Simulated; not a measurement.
# A bilayer of two SnO₂ sheets of the 1H type: two sheets slid over each other, part 3 of 3

How does the energy of a bilayer of two SnO₂ sheets of the 1H type (6 atoms in the cell) change over two coordinates at once? A grid of runs gives the map.

DFT PBE+D3(BJ), scalar-relativistic, plane waves, PAW.

### Step 10. Point (1/6, 2/6) of the map's two axes

File input.yaml:

```yaml
crystal:
  lattice:
    - [3.0899079648, 0.0, 0.0]
    - [-1.5449539824, 2.6759387929, 0.0]
    - [0.0, 0.0, 22.4214614144]
  atoms:
    - { symbol: Sn, position: [0.0, 0.0, 0.2555750157] }
    - { symbol: O, position: [0.3333333333, 0.6666666667, 0.3104494653] }
    - { symbol: O, position: [0.3333333333, 0.6666666667, 0.2007005662] }
    - { symbol: Sn, position: [0.1666666667, 0.3333333333, 0.4946642797] }
    - { symbol: O, position: [0.5, 1.0, 0.5495387293] }
    - { symbol: O, position: [0.5, 1.0, 0.4397898302] }
basis:
  ecutwfc: 420
kpoints:
  mp_grid: { grid: [9, 9, 1] }
hamiltonian:
  xc: pbe
  pseudopotentials: { kind: paw, paw: { folder: soft_1 } }
  dispersion: d3bj
scf:
  occupations: { method: gaussian, width: 0.05 }
output:
  forces: true
  eigenvalues: true
efield:
  axis: 3
  dipole_correction: true
  ramp_width: 0.04
```

On the command line:

```bash
$ dft run input.yaml --threads 1 --pin off --max-ram 3072MiB --backend cpu --events-out ev --progress --plain --runs-dir out
```

The log of the run (excerpt; [...] marks lines left out):

```text
[...]
SCF converged after 9 iterations
Free energy (F): -14315.170069 eV
[...]
E sigma→0 (E₀):  -14315.170069 eV
Fermi energy:    -1.112574 eV
Dipole field:    D = -0.000151 V/Å  (p = -0.000154 e·Å, saw-weighted, corrected)
Work function:   Φ+ = 8.1420 eV   Φ− = 8.1386 eV
Levels:          The Fermi level and band energies are counted from a zero that moves with the ramp; work functions are not
[...]
--- Forces (eV/Å), atoms counted from 1 ---
  atom   1  Sn    -0.00000000     0.00099078     0.02940561
  atom   2  O      0.00000000    -0.04300410    -0.02022402
  atom   3  O      0.00000000     0.00578522     0.00924809
  atom   4  Sn    -0.00000000     0.00378056    -0.03079793
  atom   5  O      0.00000000    -0.00493696    -0.00888250
  atom   6  O      0.00000000     0.03738376     0.02124602
[...]
--- Band table (eV; the first three rows and the last of 25) ---
[...]
```

It took 4.7 s on 1 thread of AMD EPYC 9R45 (Zen 5), shared host; peak memory 0.49 GiB.

Read from this run: gap on the mesh 0.43 eV (a mesh can miss band crossings, so it may be none).

### Step 11. Changing settings: mixing.algorithm broyden, mixing.beta 0.3, mixing.ndim 4, chi_scale 0.1, ecutwfc left out

Edit input.yaml of step 10 so:

```diff
@@ -12,4 +12,2 @@
     - { symbol: O, position: [0.5, 1.0, 0.4397898302] }
-basis:
-  ecutwfc: 420
 kpoints:
@@ -22,2 +20,4 @@
   occupations: { method: gaussian, width: 0.05 }
+  mixing: { algorithm: broyden, beta: 0.3, ndim: 4 }
+  initial_density: { chi_scale: 0.1 }
 output:
```

On the command line:

```bash
$ dft run input.yaml --threads 1 --pin off --max-ram 3072MiB --backend cpu --events-out ev --progress --plain --runs-dir out
```

The log of the run (excerpt; [...] marks lines left out):

```text
Warning: RAYON_NUM_THREADS=1 ignored (pool sized by the plan → 1); use --threads N
[...]
[... 4 set-up lines as earlier in the session ...]
[...]
Crystal: 6 atoms, lattice volume = 185.390 Å³
[...]
--- Forces (eV/Å), atoms counted from 1 ---
  atom   1  Sn    -0.00000000     0.00099349     0.02916046
  atom   2  O      0.00000000    -0.04300398    -0.02018563
  atom   3  O      0.00000000     0.00578338     0.00937279
  atom   4  Sn    -0.00000000     0.00377934    -0.03084381
  atom   5  O      0.00000000    -0.00493597    -0.00894448
  atom   6  O      0.00000000     0.03738419     0.02136037
[...]
--- Band table (eV; the first three rows and the last of 25) ---
[...]
```

Run time: 4.7 s. Hardware: 1 thread of AMD EPYC 9R45 (Zen 5), shared host; peak memory 0.45 GiB.

| run | ending | energy change | gap (eV) | force (eV/Å) | cycles | time |
| --- | --- | --- | --- | --- | --- | --- |
| step 10 | converged | 0 | 0.43 | 0.05 | 9 | 4.7 s |
| variant | converged | 0.0 meV/atom | 0.43 | 0.05 | 11 | 4.7 s |

Same state: the changed mixing and start leaves the energy within 0.5 meV/atom. Cost: 11 SCF cycles against 9.

### Step 12. Point (1/6, 4/6) of the map's two axes

Edit input.yaml of step 10 so:

```diff
@@ -9,5 +9,5 @@
     - { symbol: O, position: [0.3333333333, 0.6666666667, 0.2007005662] }
-    - { symbol: Sn, position: [0.1666666667, 0.3333333333, 0.4946642797] }
-    - { symbol: O, position: [0.5, 1.0, 0.5495387293] }
-    - { symbol: O, position: [0.5, 1.0, 0.4397898302] }
+    - { symbol: Sn, position: [0.1666666667, 0.6666666667, 0.4946642797] }
+    - { symbol: O, position: [0.5, 1.3333333333, 0.5495387293] }
+    - { symbol: O, position: [0.5, 1.3333333333, 0.4397898302] }
 basis:
```

On the command line:

```bash
$ dft run input.yaml --threads 1 --pin off --max-ram 3072MiB --backend cpu --events-out ev --progress --plain --runs-dir out
```

The log of the run (excerpt; [...] marks lines left out):

```text
[...]
SCF converged after 9 iterations
Free energy (F): -14315.183200 eV
[...]
E sigma→0 (E₀):  -14315.183200 eV
Fermi energy:    -1.143070 eV
Dipole field:    D = -0.000599 V/Å  (p = -0.000614 e·Å, saw-weighted, corrected)
Work function:   Φ+ = 8.1734 eV   Φ− = 8.1600 eV
Levels:          The Fermi level and band energies are counted from a zero that moves with the ramp; work functions are not
[...]
--- Forces (eV/Å), atoms counted from 1 ---
  atom   1  Sn     0.00248439     0.00093812     0.04914111
  atom   2  O     -0.02013520     0.00914812     0.00100652
  atom   3  O      0.00273382    -0.00121949     0.01092736
  atom   4  Sn     0.00367737     0.00024269    -0.05251710
  atom   5  O     -0.00167180     0.00140776    -0.01018544
  atom   6  O      0.01291169    -0.01051826     0.00159183
[...]
--- Band table (eV; the first three rows and the last of 41) ---
[...]
```

It took 7.5 s on 1 thread of AMD EPYC 9R45 (Zen 5), shared host; peak memory 0.53 GiB.

From the log: gap on the mesh 0.49 eV (a mesh can miss band crossings, so it may be none).

### Step 13. All points together

7 points were computed, 29 more follow by symmetry. Energies in meV/Å², from the lowest computed point:

```tsv
slide of the upper layer along the second cell vector, from O6 above O2 ↓, slide of the upper layer along the first cell vector, from O6 above O2 →	0/6	1/6	2/6	3/6	4/6	5/6
5/6	3.74	2.09	0.51	0.51	2.09	3.74
4/6	1.55	0.51	0.00	0.51	1.55	2.09
3/6	0.49	0.51	0.51	0.49	0.51	0.51
2/6	1.55	2.09	1.55	0.51	0.00	0.51
1/6	3.74	3.74	2.09	0.51	0.51	2.09
0/6	4.87	3.74	1.55	0.49	1.55	3.74
```

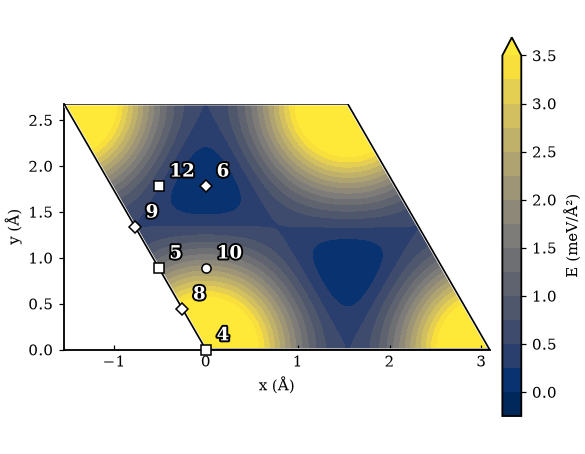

The map; numbers mark the steps of this session that print a point's run. Drawn: filled contours, the outline of one cell of the plane, one colour for all values above the top of the scale.

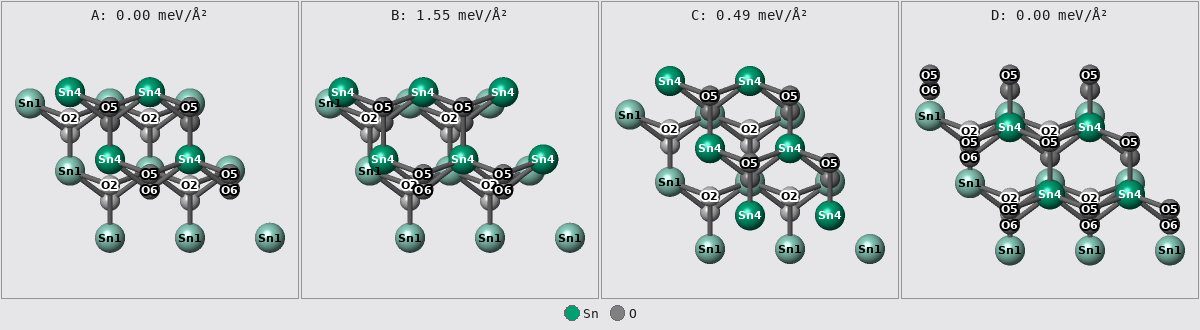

Structures on the grid, at one scale: A at (2/6, 4/6) of the map's two axes; B at (0/6, 4/6) of the map's two axes; C at (3/6, 0/6) of the map's two axes; D at (4/6, 2/6) of the map's two axes.

On the same grid, band gap on the k-mesh (eV):

| slide of the upper layer along the second cell vector, from O6 above O2 ↓, slide of the upper layer along the first cell vector, from O6 above O2 → | 0/6 | 1/6 | 2/6 | 3/6 | 4/6 | 5/6 |
| --- | --- | --- | --- | --- | --- | --- |
| 5/6 | 0.37 | 0.43 | 0.49 | 0.49 | 0.43 | 0.37 |
| 4/6 | 0.45 | 0.49 | 0.55 | 0.49 | 0.45 | 0.43 |
| 3/6 | 0.47 | 0.49 | 0.49 | 0.47 | 0.49 | 0.49 |
| 2/6 | 0.45 | 0.43 | 0.45 | 0.49 | 0.55 | 0.49 |
| 1/6 | 0.37 | 0.37 | 0.43 | 0.49 | 0.49 | 0.43 |
| 0/6 | 0.34 | 0.37 | 0.45 | 0.47 | 0.45 | 0.37 |

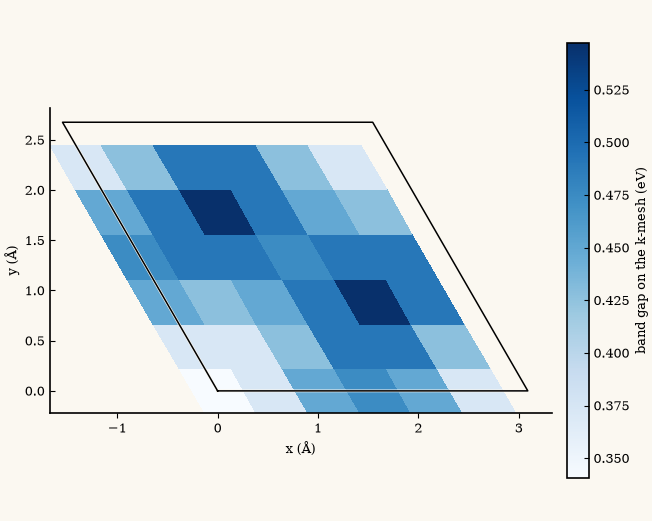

The band gap on the k-mesh over the grid. The picture shows one coloured cell a grid point, the outline of one cell of the plane.

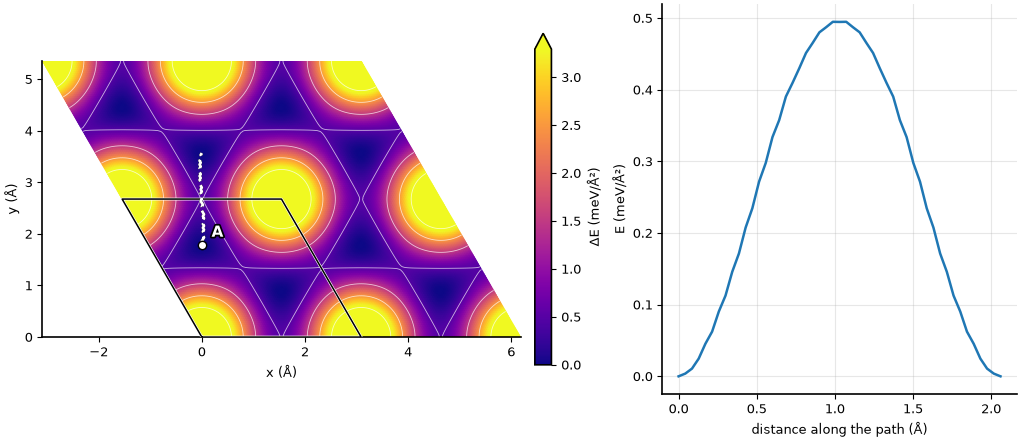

The easiest path on the interpolated surface, from A. In the figure: a smooth colour map, a line along the lowest path, the outline of one cell of the 2 × 2 shown, one colour for all values above the top of the scale, the energy along the path at the right.

### Step 14. Summary of results

What follows sums up all 3 parts.

| quantity | value |
| --- | --- |
| lowest point | (2/6, 4/6) of the map's two axes |
| highest computed point | (0/6, 0/6) of the map's two axes, 4.87 meV/Å² above the lowest |
| lowest point against the two layers apart | -0.140 eV |
| band gap on the k-mesh (eV) | 0.34 at (0/6, 0/6) of the map's two axes to 0.55 at (2/6, 4/6) of the map's two axes; 0.55 at the lowest point |
| time for all points | 40 s on 1 thread, shared host |
| step 7, run with starting moments, spin_polarized true, ecutwfc left out (against step 6) | 0.0 meV/atom |
| step 11, run with mixing.algorithm broyden, mixing.beta 0.3, mixing.ndim 4, chi_scale 0.1, ecutwfc left out (against step 10) | 0.0 meV/atom |

**Reading.** The lowest computed point is at (2/6, 4/6) of the map's two axes; the map holds 2 wells of about this depth. No other kind of well shows on this grid. The highest computed point, (0/6, 0/6) of the map's two axes, lies 4.87 meV/Å² above the lowest. On the interpolated surface the easiest way out of the lowest well to a well of the same energy at (4/6, 2/6) of the map's two axes passes a barrier of about 0.49 meV/Å².

These are semilocal Kohn-Sham gaps, which aren't the measured quantity. Such gaps usually fall short of the measured ones.
